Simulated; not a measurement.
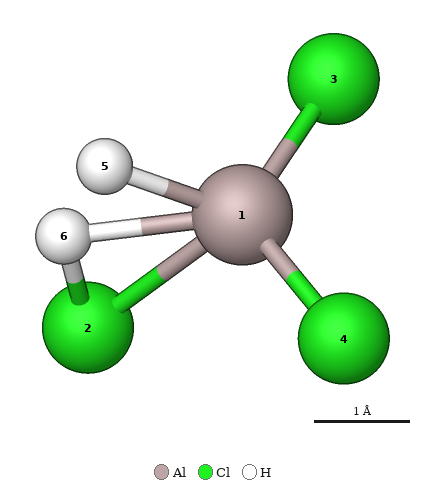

*The starting structure (ball-and-stick view, seen at a tilt; atoms are numbered from 1 in the order of the input). Sticks mark near contacts.*

Molecular dynamics, with input and output: AlH₂Cl₃ (part 1 of 4)

System: AlH₂Cl₃.
Method: RHF/def2-SVP.

It belongs to a series of runs on one base structure; here: dynamics from the highest image of the converged band. Figures and captions count atoms from 1; the log counts them from 0 in places.

### The program's output
```
Engine: dft, aarch64-unknown-linux-gnu
Functional definition: HF
  exchange = exact_x
  correlation = 0
799 factors; integrals over basis functions are off by at most 2.9e-4 eV
mean field evaluation 1: about -44113.7488 eV, gradient 1.9e1 eV
mean field evaluation 2: about -44113.7531 eV, gradient 1.9e1 eV
mean field evaluation 4: about -44115.0207 eV, gradient 1.4e0 eV
mean field evaluation 8: about -44115.0312 eV, gradient 3.2e-4 eV
mean field -44115.03117887 eV, -1621.1974935813 hartree, gradient 1.9e-5 eV, S^2 0.000000; 0 other end points of the search recorded, 0 dependent functions left out
the calculation of the forces begins
reference -44115.03117887 eV, -1621.1974935813 hartree; 33, 33 occupied and 49, 49 virtual orbitals, 799 factors
md step     0: t =     0.00 fs  T =   100.0 K  F+E_penalty+E_count = -44115.03117887 eV  E_kin = 0.051704 eV  conserved = -44114.97947487 eV  (25 SCF iters)
these checks for a lower state are left out or cut short: starts, cluster_reference, orbital_swaps, neighbouring_geometries, increment
799 factors; integrals over basis functions are off by at most 2.8e-4 eV
mean field evaluation 16: about -44115.0311 eV, gradient 5.1e-6 eV
mean field -44115.03114836 eV, -1621.1974924601 hartree, gradient 5.1e-6 eV, S^2 0.000000; 0 other end points of the search recorded, 0 dependent functions left out
the calculation of the forces begins
reference -44115.03114836 eV, -1621.1974924601 hartree; 33, 33 occupied and 49, 49 virtual orbitals, 799 factors
md step     1: t =     0.50 fs  T =    99.9 K  F+E_penalty+E_count = -44115.03114836 eV  E_kin = 0.051674 eV  conserved = -44114.97947464 eV  (26 SCF iters)
[... from here on the SCF iterations and repeated set-up lines of each step are left out, up to the last step ...]
md step     2: t =     1.00 fs  T =    99.4 K  F+E_penalty+E_count = -44115.03086562 eV  E_kin = 0.051393 eV  conserved = -44114.97947278 eV  (26 SCF iters)
md step     3: t =     1.50 fs  T =    98.4 K  F+E_penalty+E_count = -44115.03036271 eV  E_kin = 0.050893 eV  conserved = -44114.97946939 eV  (26 SCF iters)
md step     4: t =     2.00 fs  T =    97.2 K  F+E_penalty+E_count = -44115.02969706 eV  E_kin = 0.050233 eV  conserved = -44114.97946447 eV  (26 SCF iters)
md step     5: t =     2.50 fs  T =    95.7 K  F+E_penalty+E_count = -44115.02895016 eV  E_kin = 0.049492 eV  conserved = -44114.97945821 eV  (26 SCF iters)
md step     6: t =     3.00 fs  T =    94.3 K  F+E_penalty+E_count = -44115.02822526 eV  E_kin = 0.048774 eV  conserved = -44114.97945080 eV  (26 SCF iters)
md step     7: t =     3.50 fs  T =    93.2 K  F+E_penalty+E_count = -44115.02764454 eV  E_kin = 0.048202 eV  conserved = -44114.97944233 eV  (26 SCF iters)
md step     8: t =     4.00 fs  T =    92.7 K  F+E_penalty+E_count = -44115.02734682 eV  E_kin = 0.047913 eV  conserved = -44114.97943338 eV  (26 SCF iters)
md step     9: t =     4.50 fs  T =    93.0 K  F+E_penalty+E_count = -44115.02748332 eV  E_kin = 0.048060 eV  conserved = -44114.97942366 eV  (26 SCF iters)
md step    10: t =     5.00 fs  T =    94.4 K  F+E_penalty+E_count = -44115.02821632 eV  E_kin = 0.048803 eV  conserved = -44114.97941350 eV  (26 SCF iters)
md step    11: t =     5.50 fs  T =    97.3 K  F+E_penalty+E_count = -44115.02971614 eV  E_kin = 0.050313 eV  conserved = -44114.97940326 eV  (26 SCF iters)
md step    12: t =     6.00 fs  T =   102.1 K  F+E_penalty+E_count = -44115.03215792 eV  E_kin = 0.052765 eV  conserved = -44114.97939294 eV  (26 SCF iters)
md step    13: t =     6.50 fs  T =   109.0 K  F+E_penalty+E_count = -44115.03571929 eV  E_kin = 0.056336 eV  conserved = -44114.97938310 eV  (26 SCF iters)
md step    14: t =     7.00 fs  T =   118.4 K  F+E_penalty+E_count = -44115.04057468 eV  E_kin = 0.061200 eV  conserved = -44114.97937423 eV  (26 SCF iters)
md step    15: t =     7.50 fs  T =   130.6 K  F+E_penalty+E_count = -44115.04688808 eV  E_kin = 0.067521 eV  conserved = -44114.97936717 eV  (26 SCF iters)
md step    16: t =     8.00 fs  T =   145.9 K  F+E_penalty+E_count = -44115.05480155 eV  E_kin = 0.075438 eV  conserved = -44114.97936317 eV  (26 SCF iters)
md step    17: t =     8.50 fs  T =   164.5 K  F+E_penalty+E_count = -44115.06441890 eV  E_kin = 0.085055 eV  conserved = -44114.97936346 eV  (26 SCF iters)
md step    18: t =     9.00 fs  T =   186.5 K  F+E_penalty+E_count = -44115.07578657 eV  E_kin = 0.096417 eV  conserved = -44114.97936956 eV  (26 SCF iters)
md step    19: t =     9.50 fs  T =   211.8 K  F+E_penalty+E_count = -44115.08887298 eV  E_kin = 0.109490 eV  conserved = -44114.97938256 eV  (27 SCF iters)
md step    20: t =    10.00 fs  T =   240.1 K  F+E_penalty+E_count = -44115.10355396 eV  E_kin = 0.124152 eV  conserved = -44114.97940243 eV  (24 SCF iters)
md step    21: t =    10.50 fs  T =   271.1 K  F+E_penalty+E_count = -44115.11961304 eV  E_kin = 0.140185 eV  conserved = -44114.97942760 eV  (25 SCF iters)
md step    22: t =    11.00 fs  T =   304.3 K  F+E_penalty+E_count = -44115.13676611 eV  E_kin = 0.157312 eV  conserved = -44114.97945435 eV  (25 SCF iters)
md step    23: t =    11.50 fs  T =   338.9 K  F+E_penalty+E_count = -44115.15471605 eV  E_kin = 0.175239 eV  conserved = -44114.97947665 eV  (25 SCF iters)
md step    24: t =    12.00 fs  T =   374.7 K  F+E_penalty+E_count = -44115.17323336 eV  E_kin = 0.193745 eV  conserved = -44114.97948850 eV  (25 SCF iters)
md step    25: t =    12.50 fs  T =   411.5 K  F+E_penalty+E_count = -44115.19223701 eV  E_kin = 0.212751 eV  conserved = -44114.97948627 eV  (25 SCF iters)
md step    26: t =    13.00 fs  T =   449.4 K  F+E_penalty+E_count = -44115.21183855 eV  E_kin = 0.232367 eV  conserved = -44114.97947173 eV  (25 SCF iters)
md step    27: t =    13.50 fs  T =   489.0 K  F+E_penalty+E_count = -44115.23230803 eV  E_kin = 0.252855 eV  conserved = -44114.97945301 eV  (25 SCF iters)
md step    28: t =    14.00 fs  T =   530.9 K  F+E_penalty+E_count = -44115.25394673 eV  E_kin = 0.274504 eV  conserved = -44114.97944312 eV  (25 SCF iters)
md step    29: t =    14.50 fs  T =   575.3 K  F+E_penalty+E_count = -44115.27689665 eV  E_kin = 0.297442 eV  conserved = -44114.97945451 eV  (25 SCF iters)
md step    30: t =    15.00 fs  T =   621.8 K  F+E_penalty+E_count = -44115.30096632 eV  E_kin = 0.321474 eV  conserved = -44114.97949260 eV  (25 SCF iters)
md step    31: t =    15.50 fs  T =   669.2 K  F+E_penalty+E_count = -44115.32556486 eV  E_kin = 0.346013 eV  conserved = -44114.97955205 eV  (25 SCF iters)
md step    32: t =    16.00 fs  T =   716.0 K  F+E_penalty+E_count = -44115.34979665 eV  E_kin = 0.370178 eV  conserved = -44114.97961845 eV  (25 SCF iters)
md step    33: t =    16.50 fs  T =   760.1 K  F+E_penalty+E_count = -44115.37269068 eV  E_kin = 0.393017 eV  conserved = -44114.97967360 eV  (25 SCF iters)
md step    34: t =    17.00 fs  T =   800.3 K  F+E_penalty+E_count = -44115.39347719 eV  E_kin = 0.413773 eV  conserved = -44114.97970373 eV  (24 SCF iters)
md step    35: t =    17.50 fs  T =   835.7 K  F+E_penalty+E_count = -44115.41179960 eV  E_kin = 0.432096 eV  conserved = -44114.97970322 eV  (25 SCF iters)
md step    36: t =    18.00 fs  T =   866.7 K  F+E_penalty+E_count = -44115.42779351 eV  E_kin = 0.448117 eV  conserved = -44114.97967613 eV  (25 SCF iters)
md step    37: t =    18.50 fs  T =   894.3 K  F+E_penalty+E_count = -44115.44201768 eV  E_kin = 0.462385 eV  conserved = -44114.97963318 eV  (25 SCF iters)
md step    38: t =    19.00 fs  T =   920.0 K  F+E_penalty+E_count = -44115.45527792 eV  E_kin = 0.475690 eV  conserved = -44114.97958786 eV  (25 SCF iters)
md step    39: t =    19.50 fs  T =   945.5 K  F+E_penalty+E_count = -44115.46840514 eV  E_kin = 0.488852 eV  conserved = -44114.97955268 eV  (25 SCF iters)
md step    40: t =    20.00 fs  T =   971.9 K  F+E_penalty+E_count = -44115.48204789 eV  E_kin = 0.502511 eV  conserved = -44114.97953652 eV  (25 SCF iters)
md step    41: t =    20.50 fs  T =   999.9 K  F+E_penalty+E_count = -44115.49652205 eV  E_kin = 0.516979 eV  conserved = -44114.97954311 eV  (27 SCF iters)
md step    42: t =    21.00 fs  T =  1029.3 K  F+E_penalty+E_count = -44115.51174267 eV  E_kin = 0.532172 eV  conserved = -44114.97957078 eV  (25 SCF iters)
md step    43: t =    21.50 fs  T =  1059.2 K  F+E_penalty+E_count = -44115.52724556 eV  E_kin = 0.547633 eV  conserved = -44114.97961258 eV  (25 SCF iters)
md step    44: t =    22.00 fs  T =  1088.2 K  F+E_penalty+E_count = -44115.54229460 eV  E_kin = 0.562637 eV  conserved = -44114.97965761 eV  (25 SCF iters)
md step    45: t =    22.50 fs  T =  1114.7 K  F+E_penalty+E_count = -44115.55605641 eV  E_kin = 0.576363 eV  conserved = -44114.97969298 eV  (24 SCF iters)
md step    46: t =    23.00 fs  T =  1137.4 K  F+E_penalty+E_count = -44115.56781102 eV  E_kin = 0.588101 eV  conserved = -44114.97970966 eV  (25 SCF iters)
md step    47: t =    23.50 fs  T =  1155.5 K  F+E_penalty+E_count = -44115.57713164 eV  E_kin = 0.597435 eV  conserved = -44114.97969628 eV  (25 SCF iters)
md step    48: t =    24.00 fs  T =  1168.9 K  F+E_penalty+E_count = -44115.58401066 eV  E_kin = 0.604353 eV  conserved = -44114.97965772 eV  (25 SCF iters)
md step    49: t =    24.50 fs  T =  1178.3 K  F+E_penalty+E_count = -44115.58882740 eV  E_kin = 0.609224 eV  conserved = -44114.97960306 eV  (25 SCF iters)
md step    50: t =    25.00 fs  T =  1184.9 K  F+E_penalty+E_count = -44115.59220038 eV  E_kin = 0.612645 eV  conserved = -44114.97955565 eV  (25 SCF iters)
md step    51: t =    25.50 fs  T =  1189.8 K  F+E_penalty+E_count = -44115.59471795 eV  E_kin = 0.615188 eV  conserved = -44114.97952971 eV  (25 SCF iters)
md step    52: t =    26.00 fs  T =  1193.7 K  F+E_penalty+E_count = -44115.59670704 eV  E_kin = 0.617173 eV  conserved = -44114.97953363 eV  (25 SCF iters)
md step    53: t =    26.50 fs  T =  1196.3 K  F+E_penalty+E_count = -44115.59810982 eV  E_kin = 0.618547 eV  conserved = -44114.97956321 eV  (25 SCF iters)
md step    54: t =    27.00 fs  T =  1197.1 K  F+E_penalty+E_count = -44115.59854276 eV  E_kin = 0.618939 eV  conserved = -44114.97960391 eV  (25 SCF iters)
md step    55: t =    27.50 fs  T =  1195.0 K  F+E_penalty+E_count = -44115.59750539 eV  E_kin = 0.617868 eV  conserved = -44114.97963738 eV  (25 SCF iters)
md step    56: t =    28.00 fs  T =  1189.4 K  F+E_penalty+E_count = -44115.59464128 eV  E_kin = 0.614992 eV  conserved = -44114.97964952 eV  (25 SCF iters)
md step    57: t =    28.50 fs  T =  1180.4 K  F+E_penalty+E_count = -44115.58993708 eV  E_kin = 0.610302 eV  conserved = -44114.97963458 eV  (25 SCF iters)
md step    58: t =    29.00 fs  T =  1168.6 K  F+E_penalty+E_count = -44115.58379114 eV  E_kin = 0.604195 eV  conserved = -44114.97959656 eV  (25 SCF iters)
md step    59: t =    29.50 fs  T =  1155.4 K  F+E_penalty+E_count = -44115.57694017 eV  E_kin = 0.597394 eV  conserved = -44114.97954612 eV  (25 SCF iters)
md step    60: t =    30.00 fs  T =  1142.6 K  F+E_penalty+E_count = -44115.57028587 eV  E_kin = 0.590789 eV  conserved = -44114.97949676 eV  (25 SCF iters)
md step    61: t =    30.50 fs  T =  1131.9 K  F+E_penalty+E_count = -44115.56468072 eV  E_kin = 0.585221 eV  conserved = -44114.97946011 eV  (25 SCF iters)
md step    62: t =    31.00 fs  T =  1124.3 K  F+E_penalty+E_count = -44115.56073329 eV  E_kin = 0.581289 eV  conserved = -44114.97944433 eV  (25 SCF iters)
md step    63: t =    31.50 fs  T =  1120.3 K  F+E_penalty+E_count = -44115.55867211 eV  E_kin = 0.579219 eV  conserved = -44114.97945275 eV  (24 SCF iters)
md step    64: t =    32.00 fs  T =  1119.5 K  F+E_penalty+E_count = -44115.55829610 eV  E_kin = 0.578811 eV  conserved = -44114.97948471 eV  (26 SCF iters)
md step    65: t =    32.50 fs  T =  1120.8 K  F+E_penalty+E_count = -44115.55901540 eV  E_kin = 0.579485 eV  conserved = -44114.97953085 eV  (26 SCF iters)
md step    66: t =    33.00 fs  T =  1122.6 K  F+E_penalty+E_count = -44115.55999547 eV  E_kin = 0.580418 eV  conserved = -44114.97957793 eV  (26 SCF iters)
md step    67: t =    33.50 fs  T =  1123.2 K  F+E_penalty+E_count = -44115.56036979 eV  E_kin = 0.580761 eV  conserved = -44114.97960900 eV  (26 SCF iters)
md step    68: t =    34.00 fs  T =  1121.5 K  F+E_penalty+E_count = -44115.55949263 eV  E_kin = 0.579877 eV  conserved = -44114.97961513 eV  (26 SCF iters)
md step    69: t =    34.50 fs  T =  1117.0 K  F+E_penalty+E_count = -44115.55713488 eV  E_kin = 0.577546 eV  conserved = -44114.97958917 eV  (26 SCF iters)
md step    70: t =    35.00 fs  T =  1110.2 K  F+E_penalty+E_count = -44115.55358005 eV  E_kin = 0.574043 eV  conserved = -44114.97953683 eV  (26 SCF iters)
md step    71: t =    35.50 fs  T =  1102.5 K  F+E_penalty+E_count = -44115.54953538 eV  E_kin = 0.570060 eV  conserved = -44114.97947550 eV  (26 SCF iters)
md step    72: t =    36.00 fs  T =  1095.6 K  F+E_penalty+E_count = -44115.54587088 eV  E_kin = 0.566443 eV  conserved = -44114.97942757 eV  (26 SCF iters)
md step    73: t =    36.50 fs  T =  1090.6 K  F+E_penalty+E_count = -44115.54327736 eV  E_kin = 0.563866 eV  conserved = -44114.97941146 eV  (26 SCF iters)
md step    74: t =    37.00 fs  T =  1088.0 K  F+E_penalty+E_count = -44115.54198741 eV  E_kin = 0.562556 eV  conserved = -44114.97943181 eV  (26 SCF iters)
md step    75: t =    37.50 fs  T =  1087.4 K  F+E_penalty+E_count = -44115.54169618 eV  E_kin = 0.562218 eV  conserved = -44114.97947858 eV  (26 SCF iters)
md step    76: t =    38.00 fs  T =  1087.3 K  F+E_penalty+E_count = -44115.54171417 eV  E_kin = 0.562184 eV  conserved = -44114.97953067 eV  (26 SCF iters)
md step    77: t =    38.50 fs  T =  1086.4 K  F+E_penalty+E_count = -44115.54127904 eV  E_kin = 0.561712 eV  conserved = -44114.97956684 eV  (26 SCF iters)
md step    78: t =    39.00 fs  T =  1083.7 K  F+E_penalty+E_count = -44115.53987484 eV  E_kin = 0.560301 eV  conserved = -44114.97957413 eV  (26 SCF iters)
md step    79: t =    39.50 fs  T =  1079.0 K  F+E_penalty+E_count = -44115.53742813 eV  E_kin = 0.557876 eV  conserved = -44114.97955169 eV  (26 SCF iters)
md step    80: t =    40.00 fs  T =  1073.1 K  F+E_penalty+E_count = -44115.53432238 eV  E_kin = 0.554813 eV  conserved = -44114.97950896 eV  (26 SCF iters)
md step    81: t =    40.50 fs  T =  1067.2 K  F+E_penalty+E_count = -44115.53125318 eV  E_kin = 0.551792 eV  conserved = -44114.97946082 eV  (26 SCF iters)
md step    82: t =    41.00 fs  T =  1062.9 K  F+E_penalty+E_count = -44115.52899566 eV  E_kin = 0.549573 eV  conserved = -44114.97942256 eV  (27 SCF iters)
md step    83: t =    41.50 fs  T =  1061.3 K  F+E_penalty+E_count = -44115.52816327 eV  E_kin = 0.548757 eV  conserved = -44114.97940588 eV  (26 SCF iters)
md step    84: t =    42.00 fs  T =  1063.0 K  F+E_penalty+E_count = -44115.52902212 eV  E_kin = 0.549606 eV  conserved = -44114.97941655 eV  (26 SCF iters)
md step    85: t =    42.50 fs  T =  1067.5 K  F+E_penalty+E_count = -44115.53140026 eV  E_kin = 0.551947 eV  conserved = -44114.97945332 eV  (26 SCF iters)
md step    86: t =    43.00 fs  T =  1073.8 K  F+E_penalty+E_count = -44115.53470998 eV  E_kin = 0.555202 eV  conserved = -44114.97950802 eV  (26 SCF iters)
md step    87: t =    43.50 fs  T =  1080.2 K  F+E_penalty+E_count = -44115.53808198 eV  E_kin = 0.558515 eV  conserved = -44114.97956662 eV  (26 SCF iters)
md step    88: t =    44.00 fs  T =  1085.0 K  F+E_penalty+E_count = -44115.54059051 eV  E_kin = 0.560978 eV  conserved = -44114.97961218 eV  (26 SCF iters)
md step    89: t =    44.50 fs  T =  1086.7 K  F+E_penalty+E_count = -44115.54152242 eV  E_kin = 0.561893 eV  conserved = -44114.97962946 eV  (26 SCF iters)
md step    90: t =    45.00 fs  T =  1085.0 K  F+E_penalty+E_count = -44115.54061674 eV  E_kin = 0.561006 eV  conserved = -44114.97961043 eV  (26 SCF iters)
md step    91: t =    45.50 fs  T =  1080.4 K  F+E_penalty+E_count = -44115.53818557 eV  E_kin = 0.558627 eV  conserved = -44114.97955866 eV  (26 SCF iters)
md step    92: t =    46.00 fs  T =  1074.5 K  F+E_penalty+E_count = -44115.53504589 eV  E_kin = 0.555554 eV  conserved = -44114.97949145 eV  (26 SCF iters)
md step    93: t =    46.50 fs  T =  1069.2 K  F+E_penalty+E_count = -44115.53224877 eV  E_kin = 0.552815 eV  conserved = -44114.97943373 eV  (26 SCF iters)
md step    94: t =    47.00 fs  T =  1066.2 K  F+E_penalty+E_count = -44115.53069299 eV  E_kin = 0.551285 eV  conserved = -44114.97940783 eV  (26 SCF iters)
md step    95: t =    47.50 fs  T =  1066.4 K  F+E_penalty+E_count = -44115.53078172 eV  E_kin = 0.551359 eV  conserved = -44114.97942293 eV  (26 SCF iters)
md step    96: t =    48.00 fs  T =  1069.2 K  F+E_penalty+E_count = -44115.53228130 eV  E_kin = 0.552811 eV  conserved = -44114.97947070 eV  (26 SCF iters)
md step    97: t =    48.50 fs  T =  1073.3 K  F+E_penalty+E_count = -44115.53444776 eV  E_kin = 0.554918 eV  conserved = -44114.97952983 eV  (26 SCF iters)
md step    98: t =    49.00 fs  T =  1076.9 K  F+E_penalty+E_count = -44115.53635300 eV  E_kin = 0.556776 eV  conserved = -44114.97957657 eV  (26 SCF iters)
md step    99: t =    49.50 fs  T =  1078.6 K  F+E_penalty+E_count = -44115.53725267 eV  E_kin = 0.557658 eV  conserved = -44114.97959480 eV  (26 SCF iters)
md step   100: t =    50.00 fs  T =  1077.8 K  F+E_penalty+E_count = -44115.53684114 eV  E_kin = 0.557260 eV  conserved = -44114.97958093 eV  (26 SCF iters)
md step   101: t =    50.50 fs  T =  1074.9 K  F+E_penalty+E_count = -44115.53531517 eV  E_kin = 0.555772 eV  conserved = -44114.97954268 eV  (26 SCF iters)
md step   102: t =    51.00 fs  T =  1071.0 K  F+E_penalty+E_count = -44115.53325940 eV  E_kin = 0.553765 eV  conserved = -44114.97949437 eV  (26 SCF iters)
md step   103: t =    51.50 fs  T =  1067.6 K  F+E_penalty+E_count = -44115.53142448 eV  E_kin = 0.551973 eV  conserved = -44114.97945157 eV  (28 SCF iters)
md step   104: t =    52.00 fs  T =  1065.8 K  F+E_penalty+E_count = -44115.53048241 eV  E_kin = 0.551056 eV  conserved = -44114.97942638 eV  (26 SCF iters)
md step   105: t =    52.50 fs  T =  1066.5 K  F+E_penalty+E_count = -44115.53082931 eV  E_kin = 0.551404 eV  conserved = -44114.97942563 eV  (25 SCF iters)
md step   106: t =    53.00 fs  T =  1069.6 K  F+E_penalty+E_count = -44115.53247600 eV  E_kin = 0.553027 eV  conserved = -44114.97944934 eV  (26 SCF iters)
md step   107: t =    53.50 fs  T =  1074.5 K  F+E_penalty+E_count = -44115.53504755 eV  E_kin = 0.555557 eV  conserved = -44114.97949056 eV  (26 SCF iters)
md step   108: t =    54.00 fs  T =  1079.9 K  F+E_penalty+E_count = -44115.53789258 eV  E_kin = 0.558355 eV  conserved = -44114.97953729 eV  (26 SCF iters)
md step   109: t =    54.50 fs  T =  1084.5 K  F+E_penalty+E_count = -44115.54028038 eV  E_kin = 0.560707 eV  conserved = -44114.97957373 eV  (26 SCF iters)
md step   110: t =    55.00 fs  T =  1087.1 K  F+E_penalty+E_count = -44115.54164776 eV  E_kin = 0.562062 eV  conserved = -44114.97958541 eV  (26 SCF iters)
md step   111: t =    55.50 fs  T =  1087.5 K  F+E_penalty+E_count = -44115.54182323 eV  E_kin = 0.562259 eV  conserved = -44114.97956452 eV  (26 SCF iters)
md step   112: t =    56.00 fs  T =  1086.2 K  F+E_penalty+E_count = -44115.54114387 eV  E_kin = 0.561629 eV  conserved = -44114.97951450 eV  (26 SCF iters)
md step   113: t =    56.50 fs  T =  1084.9 K  F+E_penalty+E_count = -44115.54039348 eV  E_kin = 0.560942 eV  conserved = -44114.97945167 eV  (26 SCF iters)
```

The run behind this (6 atoms in its input) took 4.1 min (wall time) on one thread of Arm Neoverse V1, with a peak memory of 0.15 GiB. Command: `dft run input.yaml --threads 1 --pin off --max-ram 2048MiB --backend cpu --events-out ev --progress --plain --runs-dir out`. The host was shared, and the program was a development build.
